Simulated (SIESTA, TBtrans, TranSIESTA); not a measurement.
# Transport through V chain with one bond drawn out by 0.3 Å, first of a series, part 3 of 4

How does the conductance change along a series of junctions, the first being V chain with one bond drawn out by 0.3 Å? The current runs along the third cell vector; the first and last atoms are layers of the leads.

SIESTA 5.4.2, TranSIESTA 5.4.2 and TBtrans 5.4.2; PBEsol, numerical atomic orbitals (DZP), PseudoDojo norm-conserving files converted to PSML; Green functions with half-infinite leads (the session's first sound run).

So far, conductance (G₀): step 4 (T(E) at 0 V, case stretch 0.3 Å) 2.42; step 6 (another cell, case stretch 0.7 Å) 1.23.

### 8. Transmission at zero bias, case stretch 1.2 Å

This step: PBEsol, numerical atomic orbitals (DZP), PseudoDojo norm-conserving files converted to PSML; open system by non-equilibrium Green functions (TBtrans 5.4.2).

Contents of TBT.fdf:

```
TS.Voltage 0 eV
%block TBT.k
  1 0 0 0.0
  0 1 0 0.0
  0 0 1 0.0
%endblock TBT.k
%block TBT.Contour.line
  from -2.0125 eV to 2.0125 eV
  delta 0.025 eV
  method mid-rule
%endblock TBT.Contour.line
TBT.T.Bulk true
TBT.DOS.Gf true
TBT.T.Eig 3
TBT.Elecs.Eta 0.0001 eV
TBT.DOS.A true
TBT.Current.Orb true
%include DEV.fdf
```

Launch:

```sh
$ OMP_NUM_THREADS=1 mpirun -n 4 tbtrans TBT.fdf > s2.tbt0.out
```

The log of the run:

```text
[set-up: chosen lines alone; mixer, timer, moment and ruler lines and repeats of a warning are left out throughout]
                           *  WELCOME TO TBtrans  *
reinit: Reading from file TBT.fdf
reinit: System Label: DEV
tbt: Number of transport k-points = 1
tbt: Electronic temperature (reference)             =  300.0000 K
tbt: No applied bias
tbt:           >> Electrodes <<
tbt: >> Left
tbt:   Chemical shift                               =    0.000000 eV
tbt:   Electronic temperature                       =  300.000000 K
[...]
Left principal cell is perfect!
 Right principal cell is perfect!
Region (4): [A]-device
  [ 5 -- 8 ]
  [ 1 -- 4 ]
  [ 5 -- 7 ]
  [ 9 -- 12 ]
  [ 6 -- 8 ]
Region (3): [TRI] device region
tbt: [memory] sum of electrode and sparse: 1.068 MB
tbt: Estimated file size of DEV.TBT_UP.nc: 2.796 MB
[...]
Currents (ensure entire Fermi function window):
Left -> Right, V [V] / I [A]:  0.00000     V /  0.00000     A
Left -> Right, V [V] / P [W]:  0.00000     V /  0.00000     W
[...]
tbt: Estimated file size of DEV.TBT_DN.nc: 2.796 MB
[...]
Currents (ensure entire Fermi function window):
Left -> Right, V [V] / I [A]:  0.00000     V /  0.00000     A
Left -> Right, V [V] / P [W]:  0.00000     V /  0.00000     W
```

Wall time 7.6 s (4 MPI ranks of Arm Neoverse N1, shared host); peak memory 0.19 GiB.

Each spin. Table of transmission by energy, zero at the Fermi level:

| energy (eV) | up | down |
| --- | --- | --- |
| -2.0000 | 0.808 | 0.159 |
| -1.7500 | 0.802 | 0.223 |
| -1.5000 | 0.898 | 0.346 |
| -1.2500 | 0.973 | 0.554 |
| -1.0000 | 0.959 | 0.815 |
| -0.8500 | 0.954 | 0.941 |
| -0.7500 | 0.956 | 0.997 |
| -0.5000 | 1.02 | 0.981 |
| -0.2500 | 1.03 | 0.920 |
| 0.0000 | 1.05 | 0.877 |
| 0.2500 | 1.07 | 0.866 |
| 0.5000 | 1.11 | 0.880 |
| 0.7500 | 1.16 | 0.912 |
| 0.8500 | 1.17 | 0.929 |
| 1.0000 | 0.981 | 0.958 |
| 1.2500 | 0.960 | 0.992 |
| 1.5000 | 0.944 | 0.998 |
| 1.7500 | 0.940 | 1.02 |
| 2.0000 | 0.960 | 1.05 |

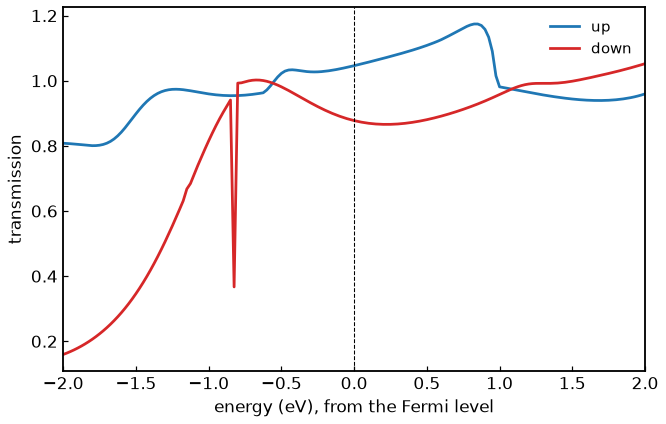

Transmission against energy.

The conductance is 0.962 G0, 0.40 times that of the case stretch 0.3 Å. The largest eigenchannels at the Fermi level pass 0.98, 0.88, 0.024 and 0.024.

### 9. The junction at zero bias, case stretch 1.8 Å

This step: PBEsol, numerical atomic orbitals (DZP), PseudoDojo norm-conserving files converted to PSML; open system by non-equilibrium Green functions (TranSIESTA 5.4.2).

Changed here: stretch 1.8 Å.

Contents of DEV.fdf:

```
SystemLabel DEV
NumberOfAtoms 12
NumberOfSpecies 1
%block ChemicalSpeciesLabel
  1 23 V
%endblock ChemicalSpeciesLabel
LatticeConstant 1.0 Ang
%block LatticeVectors
  9.000000 0.000000 0.000000
  0.000000 9.000000 0.000000
  0.000000 0.000000 28.200000
%endblock LatticeVectors
AtomicCoordinatesFormat Ang
%block AtomicCoordinatesAndAtomicSpecies
  4.500000 4.500000 1.100000 1
  4.500000 4.500000 3.300000 1
  4.500000 4.500000 5.500000 1
  4.500000 4.500000 7.700000 1
  4.500000 4.500000 9.900000 1
  4.500000 4.500000 12.100000 1
  4.500000 4.500000 16.100000 1
  4.500000 4.500000 18.300000 1
  4.500000 4.500000 20.500000 1
  4.500000 4.500000 22.700000 1
  4.500000 4.500000 24.900000 1
  4.500000 4.500000 27.100000 1
%endblock AtomicCoordinatesAndAtomicSpecies
%block DM.InitSpin
  1 2.00
  2 2.00
  3 2.00
  4 2.00
  5 2.00
  6 2.00
  7 2.00
  8 2.00
  9 2.00
  10 2.00
  11 2.00
  12 2.00
%endblock DM.InitSpin
XC.Functional GGA
XC.Authors PBEsol
PAO.BasisSize DZP
PAO.EnergyShift 0.01 Ry
PAO.SplitNorm 0.15
Mesh.Cutoff 300 Ry
ElectronicTemperature 300 K
Spin polarized
MaxSCFIterations 200
SCF.MustConverge true
SCF.DM.Tolerance 0.002
SCF.H.Tolerance 0.03 eV
TS.SCF.DM.Tolerance 0.0001
TS.SCF.H.Tolerance 2.205e-04 Ry
SCF.Mixer.Method Pulay
SCF.Mixer.Weight 0.05
SCF.Mixer.History 10
WriteMullikenPop 1
%block kgrid.MonkhorstPack
  1 0 0 0.0
  0 1 0 0.0
  0 0 6 0.0
%endblock kgrid.MonkhorstPack
%block TS.Elecs
  Left
  Right
%endblock TS.Elecs
%block TS.Elec.Left
  HS ELEC.TSHS
  DM-init bulk
  chemical-potential Left
  semi-inf-direction -A3
  electrode-position 1
  bulk true
  Eta 0.0001 eV
  Out-of-core true
  tbt.Out-of-core false
%endblock TS.Elec.Left
%block TS.Elec.Right
  HS ELEC.TSHS
  DM-init bulk
  chemical-potential Right
  semi-inf-direction +A3
  electrode-position end -1
  bulk true
  Eta 0.0001 eV
  Out-of-core true
  tbt.Out-of-core false
%endblock TS.Elec.Right
%block TS.ChemPots
  Left
  Right
%endblock TS.ChemPots
%block TS.ChemPot.Left
  mu V/2
  contour.eq
    begin
      C-Left
      T-Left
    end
%endblock TS.ChemPot.Left
%block TS.Contour.C-Left
  part circle
  from -90.0 eV + V/2 to -10 kT + V/2
  points 40
  method g-legendre
%endblock TS.Contour.C-Left
%block TS.Contour.T-Left
  part tail
  from prev to inf
  points 10
  method g-fermi
%endblock TS.Contour.T-Left
%block TS.ChemPot.Right
  mu -V/2
  contour.eq
    begin
      C-Right
      T-Right
    end
%endblock TS.ChemPot.Right
%block TS.Contour.C-Right
  part circle
  from -90.0 eV - V/2 to -10 kT - V/2
  points 40
  method g-legendre
%endblock TS.Contour.C-Right
%block TS.Contour.T-Right
  part tail
  from prev to inf
  points 10
  method g-fermi
%endblock TS.Contour.T-Right
TS.Elecs.Neglect.Principal true
TS.Contours.Eq.Pole 2.5 eV
%block TS.Contours.nEq
  neq
%endblock TS.Contours.nEq
%block TS.Contour.nEq.neq
  part line
  from -|V|/2 - 5 kT to |V|/2 + 5 kT
  delta 0.02 eV
  method mid-rule
%endblock TS.Contour.nEq.neq
SaveElectrostaticPotential true
DM.UseSaveDM true
SolutionMethod transiesta
TS.Voltage 0 eV
TS.SCF.dQ.Converge false
TS.Contours.nEq.Eta 0.005 eV
```

Launch:

```sh
$ OMP_NUM_THREADS=1 mpirun -n 4 siesta DEV.fdf > s3.scf0.out
```

The log of the run:

```text
[...]
initatomlists: Number of atoms, orbitals, and projectors:     12   228   216
siesta: k-grid: Number of k-points = 4
ts: Voltage                                         =    0.0000 Volts
Attempting to read DM, EDM from TSDE file... Failed...
Attempting to read DM from file... Failed...
InitMesh: MESH = 96 x 96 x 300 = 2764800
[...]
iscf     Eharris(eV)        E_KS(eV)     FreeEng(eV)     dDmax    Ef(eV) dHmax(eV)
[...]
ts-scf:   32   -30817.638308   -30817.637621   -30817.637621  0.000128 -3.202214  0.000651
[...]
ts-q:    51.136    50.964     0.943    50.964     0.943 -0.152E-01  0.200E+02
ts-scf:   35   -30817.633887   -30817.634073   -30817.634073  0.000038 -3.202214  0.000242
[...]
SCF Convergence by DM+H criterion
max |DM_out - DM_in|         :     0.0000376970
max |H_out - H_in|      (eV) :     0.0002420723
     Q(TS) - Q(dev)          :    -0.0151907440
SCF cycle converged after 35 iterations
Total charge                  [Q]  :     87.97356     68.01125    155.98481
Excess charge                [dQ]  : -1.51907E-02
siesta:         Total =  -24000.728187
siesta:         Fermi =      -3.202214
dhscf: Vacuum level (max, mean) =   -0.194555   -0.260295 eV
Job completed
```

It took 2.6 min on 4 MPI ranks; peak memory 1.1 GiB.

Mulliken moment by atom:

| atom | Mulliken moment (μB) |
| --- | --- |
| V1 | 1.64 |
| V2 | 1.64 |
| V3 | 1.62 |
| V4 | 1.52 |
| V5 | 0.30 |
| V6 | 3.26 |
| V7 | 3.26 |
| V8 | 0.30 |
| V9 | 1.52 |
| V10 | 1.62 |
| V11 | 1.64 |
| V12 | 1.64 |

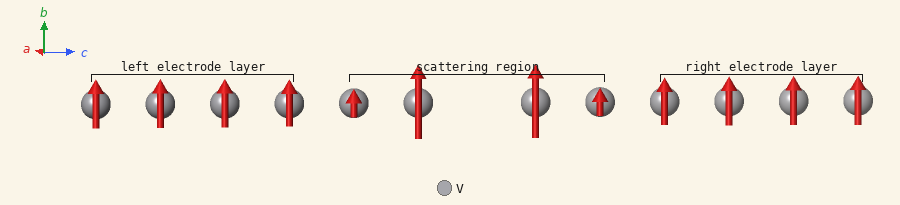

Mulliken moment as arrows, the longest 3.26 μB. Up and down stand for the sign. Arrows give size and sign along the axis of quantisation, drawn up and down the page. Each arrow also spans its atom, so small moments look longer than they are.

The open region is not held to a fixed charge; it ends 0.015 electron under neutrality, which is small. The largest force on an atom between the electrode layers and over 3 Å from them is 1.0 eV/Å, so this geometry lies well off its minimum at this level.

### 10. Transmission at zero bias, case stretch 1.8 Å

This step: PBEsol, numerical atomic orbitals (DZP), PseudoDojo norm-conserving files converted to PSML; open system by non-equilibrium Green functions (TBtrans 5.4.2).

TBT.fdf is that of step 8.

Launch:

```sh
$ OMP_NUM_THREADS=1 mpirun -n 4 tbtrans TBT.fdf > s3.tbt0.out
```

The log of the run:

```text
[set-up: chosen lines alone; mixer, timer, moment and ruler lines and repeats of a warning are left out throughout]
                           *  WELCOME TO TBtrans  *
reinit: Reading from file TBT.fdf
reinit: System Label: DEV
tbt: Number of transport k-points = 1
tbt: Electronic temperature (reference)             =  300.0000 K
tbt: No applied bias
tbt:           >> Electrodes <<
tbt: >> Left
tbt:   Chemical shift                               =    0.000000 eV
tbt:   Electronic temperature                       =  300.000000 K
[...]
Left principal cell is perfect!
 Right principal cell is perfect!
Region (4): [A]-device
  [ 5 -- 8 ]
  [ 1 -- 4 ]
  [ 5 -- 7 ]
  [ 9 -- 12 ]
  [ 6 -- 8 ]
Region (3): [TRI] device region
tbt: [memory] sum of electrode and sparse: 1.046 MB
tbt: Estimated file size of DEV.TBT_UP.nc: 2.561 MB
[...]
Currents (ensure entire Fermi function window):
Left -> Right, V [V] / I [A]:  0.00000     V /  0.00000     A
Left -> Right, V [V] / P [W]:  0.00000     V /  0.00000     W
[...]
tbt: Estimated file size of DEV.TBT_DN.nc: 2.561 MB
[...]
Currents (ensure entire Fermi function window):
Left -> Right, V [V] / I [A]:  0.00000     V /  0.00000     A
Left -> Right, V [V] / P [W]:  0.00000     V /  0.00000     W
```

Elapsed: 7.6 s, on 4 MPI ranks; peak memory 0.2 GiB.

Each spin. Transmission against energy, zero at the Fermi level:

| energy (eV) | up | down |
| --- | --- | --- |
| -2.0000 | 0.409 | 0.0427 |
| -1.7500 | 0.436 | 0.0626 |
| -1.5000 | 0.445 | 0.104 |
| -1.2500 | 0.463 | 0.186 |
| -1.0000 | 0.514 | 0.347 |
| -0.7500 | 0.584 | 0.644 |
| -0.5000 | 0.665 | 0.897 |
| -0.2500 | 0.751 | 0.994 |
| 0.0000 | 0.836 | 0.996 |
| 0.2500 | 0.912 | 0.985 |
| 0.5000 | 0.969 | 0.986 |
| 0.7500 | 1.01 | 0.994 |
| 0.8750 | 1.01 | 0.998 |
| 1.0000 | 1.000 | 1.00 |
| 1.2500 | 0.998 | 1.00 |
| 1.5000 | 0.994 | 0.998 |
| 1.7500 | 0.994 | 0.996 |
| 2.0000 | 1.000 | 0.997 |

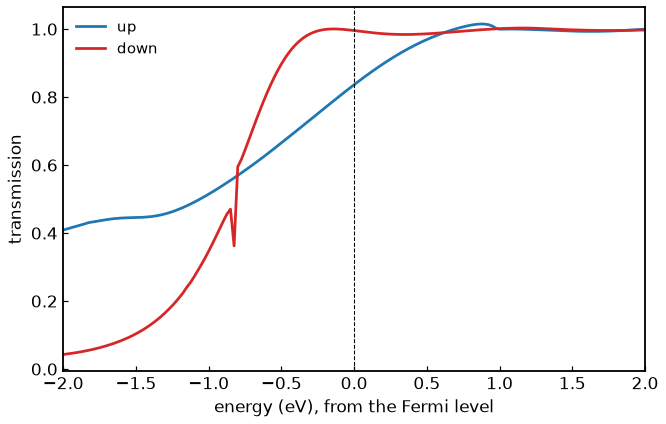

Transmission against energy.

The conductance is 0.916 G0, 0.38 times that of the case stretch 0.3 Å. The largest eigenchannels at the Fermi level pass 1.00 and 0.83.

### 11. Self-consistent junction, 0 V, case stretch 2.5 Å

This step: PBEsol, numerical atomic orbitals (DZP), PseudoDojo norm-conserving files converted to PSML; open system by non-equilibrium Green functions (TranSIESTA 5.4.2).

Changed here: stretch 2.5 Å.

DEV.fdf: that of step 9 with these lines changed.

```diff
@@ -10,3 +10,3 @@
   0.000000 9.000000 0.000000
-  0.000000 0.000000 28.200000
+  0.000000 0.000000 28.900000
 %endblock LatticeVectors
@@ -20,8 +20,8 @@
   4.500000 4.500000 12.100000 1
-  4.500000 4.500000 16.100000 1
-  4.500000 4.500000 18.300000 1
-  4.500000 4.500000 20.500000 1
-  4.500000 4.500000 22.700000 1
-  4.500000 4.500000 24.900000 1
-  4.500000 4.500000 27.100000 1
+  4.500000 4.500000 16.800000 1
+  4.500000 4.500000 19.000000 1
+  4.500000 4.500000 21.200000 1
+  4.500000 4.500000 23.400000 1
+  4.500000 4.500000 25.600000 1
+  4.500000 4.500000 27.800000 1
 %endblock AtomicCoordinatesAndAtomicSpecies
```

Launch:

```sh
$ OMP_NUM_THREADS=1 mpirun -n 4 siesta DEV.fdf > s4.scf0.out
```

The log of the run:

```text
[...]
initatomlists: Number of atoms, orbitals, and projectors:     12   228   216
siesta: k-grid: Number of k-points = 4
ts: Voltage                                         =    0.0000 Volts
Attempting to read DM, EDM from TSDE file... Failed...
Attempting to read DM from file... Failed...
InitMesh: MESH = 96 x 96 x 320 = 2949120
[...]
iscf     Eharris(eV)        E_KS(eV)     FreeEng(eV)     dDmax    Ef(eV) dHmax(eV)
[...]
ts-scf:   35   -30817.530550   -30817.536867   -30817.536867  0.000889 -3.178258  0.000858
[...]
ts-q:    51.065    50.964     0.985    50.964     0.985 -0.166E-02  0.203E+02
ts-scf:   38   -30817.531902   -30817.532601   -30817.532601  0.000026 -3.178258  0.000473
[...]
SCF Convergence by DM+H criterion
max |DM_out - DM_in|         :     0.0000261151
max |H_out - H_in|      (eV) :     0.0004733813
     Q(TS) - Q(dev)          :    -0.0016644313
SCF cycle converged after 38 iterations
Total charge                  [Q]  :     88.13309     67.86525    155.99834
Excess charge                [dQ]  : -1.66443E-03
siesta:         Total =  -24000.626714
siesta:         Fermi =      -3.178258
dhscf: Vacuum level (max, mean) =   -0.194562   -0.283167 eV
Job completed
```

Elapsed: 3.7 min, on 4 MPI ranks; peak memory 1.2 GiB.

Mulliken moment by atom:

| atom | Mulliken moment (μB) |
| --- | --- |
| V1 | 1.64 |
| V2 | 1.64 |
| V3 | 1.63 |
| V4 | 1.54 |
| V5 | 0.36 |
| V6 | 3.33 |
| V7 | 3.33 |
| V8 | 0.36 |
| V9 | 1.54 |
| V10 | 1.63 |
| V11 | 1.64 |
| V12 | 1.64 |

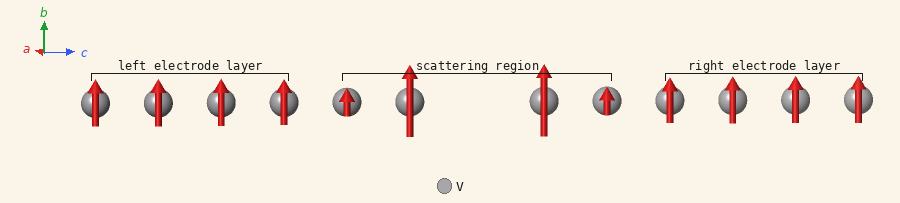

Mulliken moment as arrows, the longest 3.33 μB. Up and down stand for the sign. Arrows give size and sign along the axis of quantisation, drawn up and down the page. Each arrow also spans its atom, so small moments look longer than they are.

The open region is not held to a fixed charge; it ends 0.0017 electron under neutrality, which is small. The largest force on an atom between the electrode layers and over 3 Å from them is 1.3 eV/Å, so this geometry lies well off its minimum at this level.

### 12. T(E) at 0 V, case stretch 2.5 Å

This step: PBEsol, numerical atomic orbitals (DZP), PseudoDojo norm-conserving files converted to PSML; open system by non-equilibrium Green functions (TBtrans 5.4.2).

TBT.fdf is that of step 10.

Launch:

```sh
$ OMP_NUM_THREADS=1 mpirun -n 4 tbtrans TBT.fdf > s4.tbt0.out
```

The log of the run:

```text
[set-up: chosen lines alone; mixer, timer, moment and ruler lines and repeats of a warning are left out throughout]
                           *  WELCOME TO TBtrans  *
reinit: Reading from file TBT.fdf
reinit: System Label: DEV
tbt: Number of transport k-points = 1
tbt: Electronic temperature (reference)             =  300.0000 K
tbt: No applied bias
tbt:           >> Electrodes <<
tbt: >> Left
tbt:   Chemical shift                               =    0.000000 eV
tbt:   Electronic temperature                       =  300.000000 K
[...]
Left principal cell is perfect!
 Right principal cell is perfect!
Region (4): [A]-device
  [ 5 -- 8 ]
  [ 1 -- 4 ]
  [ 5 -- 7 ]
  [ 9 -- 12 ]
  [ 6 -- 8 ]
Region (3): [TRI] device region
tbt: [memory] sum of electrode and sparse: 1.031 MB
tbt: Estimated file size of DEV.TBT_UP.nc: 2.380 MB
[...]
Currents (ensure entire Fermi function window):
Left -> Right, V [V] / I [A]:  0.00000     V /  0.00000     A
Left -> Right, V [V] / P [W]:  0.00000     V /  0.00000     W
[...]
tbt: Estimated file size of DEV.TBT_DN.nc: 2.380 MB
[...]
Currents (ensure entire Fermi function window):
Left -> Right, V [V] / I [A]:  0.00000     V /  0.00000     A
Left -> Right, V [V] / P [W]:  0.00000     V /  0.00000     W
```

It took 7.6 s on 4 MPI ranks; peak memory 0.21 GiB.

Each spin. Transmission against energy, zero at the Fermi level:

| energy (eV) | up | down |
| --- | --- | --- |
| -2.000 | 0.154 | 0.00921 |
| -1.800 | 0.175 | 0.0129 |
| -1.600 | 0.192 | 0.0194 |
| -1.400 | 0.208 | 0.0306 |
| -1.200 | 0.226 | 0.0503 |
| -1.000 | 0.256 | 0.0850 |
| -0.800 | 0.297 | 0.137 |
| -0.600 | 0.350 | 0.249 |
| -0.400 | 0.413 | 0.405 |
| -0.200 | 0.486 | 0.580 |
| 0.000 | 0.566 | 0.724 |
| 0.200 | 0.647 | 0.813 |
| 0.400 | 0.725 | 0.856 |
| 0.600 | 0.794 | 0.869 |
| 0.650 | 0.809 | 0.869 |
| 0.800 | 0.849 | 0.865 |
| 1.000 | 0.887 | 0.854 |
| 1.200 | 0.913 | 0.840 |
| 1.400 | 0.927 | 0.828 |
| 1.550 | 0.930 | 0.822 |
| 1.600 | 0.929 | 0.822 |
| 1.800 | 0.918 | 0.824 |
| 2.000 | 0.883 | 0.835 |

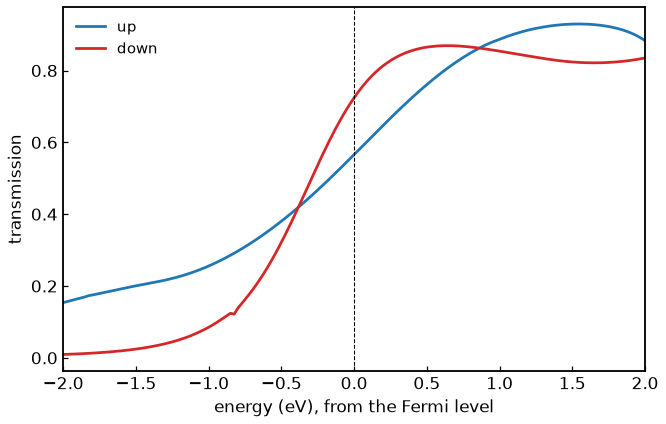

Transmission, plotted against energy.

The conductance is 0.644 G0, 0.27 times that of the case stretch 0.3 Å. The largest eigenchannels at the Fermi level pass 0.72 and 0.56.

### 13. Self-consistent junction, 0 V, case stretch 3.2 Å

This step: PBEsol, numerical atomic orbitals (DZP), PseudoDojo norm-conserving files converted to PSML; open system by non-equilibrium Green functions (TranSIESTA 5.4.2).

Changed here: stretch 3.2 Å.

DEV.fdf: that of step 11 with these lines changed.

```diff
@@ -10,3 +10,3 @@
   0.000000 9.000000 0.000000
-  0.000000 0.000000 28.900000
+  0.000000 0.000000 29.600000
 %endblock LatticeVectors
@@ -20,8 +20,8 @@
   4.500000 4.500000 12.100000 1
-  4.500000 4.500000 16.800000 1
-  4.500000 4.500000 19.000000 1
-  4.500000 4.500000 21.200000 1
-  4.500000 4.500000 23.400000 1
-  4.500000 4.500000 25.600000 1
-  4.500000 4.500000 27.800000 1
+  4.500000 4.500000 17.500000 1
+  4.500000 4.500000 19.700000 1
+  4.500000 4.500000 21.900000 1
+  4.500000 4.500000 24.100000 1
+  4.500000 4.500000 26.300000 1
+  4.500000 4.500000 28.500000 1
 %endblock AtomicCoordinatesAndAtomicSpecies
```

Launch:

```sh
$ OMP_NUM_THREADS=1 mpirun -n 4 siesta DEV.fdf > s5.scf0.out
```

The log of the run:

```text
[...]
initatomlists: Number of atoms, orbitals, and projectors:     12   228   216
siesta: k-grid: Number of k-points = 4
ts: Voltage                                         =    0.0000 Volts
Attempting to read DM, EDM from TSDE file... Failed...
Attempting to read DM from file... Failed...
InitMesh: MESH = 96 x 96 x 320 = 2949120
[...]
iscf     Eharris(eV)        E_KS(eV)     FreeEng(eV)     dDmax    Ef(eV) dHmax(eV)
[...]
ts-scf:   29   -30817.507108   -30817.505800   -30817.505800  0.000142 -3.164781  0.001406
[...]
ts-q:    51.013    50.964     1.013    50.964     1.013  0.363E-02  0.205E+02
ts-scf:   32   -30817.500803   -30817.500731   -30817.500731  0.000052 -3.164781  0.000746
[...]
SCF Convergence by DM+H criterion
max |DM_out - DM_in|         :     0.0000520174
max |H_out - H_in|      (eV) :     0.0007463236
     Q(TS) - Q(dev)          :     0.0036254283
SCF cycle converged after 32 iterations
Total charge                  [Q]  :     88.26354     67.74009    156.00363
Excess charge                [dQ]  :  3.62543E-03
siesta:         Total =  -24000.594845
siesta:         Fermi =      -3.164781
dhscf: Vacuum level (max, mean) =   -0.192602   -0.328791 eV
Job completed
```

Elapsed: 2.4 min, on 4 MPI ranks; peak memory 1.2 GiB.

Mulliken moment by atom:

| atom | Mulliken moment (μB) |
| --- | --- |
| V1 | 1.64 |
| V2 | 1.64 |
| V3 | 1.63 |
| V4 | 1.56 |
| V5 | 0.41 |
| V6 | 3.38 |
| V7 | 3.38 |
| V8 | 0.41 |
| V9 | 1.56 |
| V10 | 1.63 |
| V11 | 1.64 |
| V12 | 1.64 |

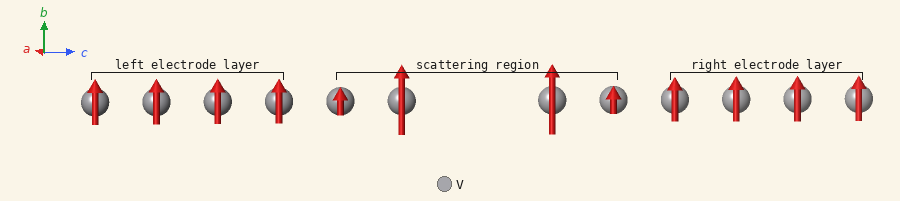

Mulliken moment as arrows, the longest 3.38 μB. Up and down stand for the sign. Arrows give size and sign along the axis of quantisation, drawn up and down the page. Each arrow also spans its atom, so small moments look longer than they are.

The open region is not held to a fixed charge; it ends 0.0036 electron over neutrality, which is small. The largest force on an atom between the electrode layers and over 3 Å from them is 1.5 eV/Å, so this geometry lies well off its minimum at this level.

(Part 3 of 4 ends here.)

[Logs are printed without paths, hosts, clocks, repeated set-up lines and the standing remarks that a program may print on its own settings, such as how far it seeks lower states.]

[Hosts, paths, dates, database ids (printed as entryN), source tags and the programs' standing remarks are cut or masked in the printed files.]

[The hand estimate by Mott's formula is printed only where it lies within 25 % of the full integral.]
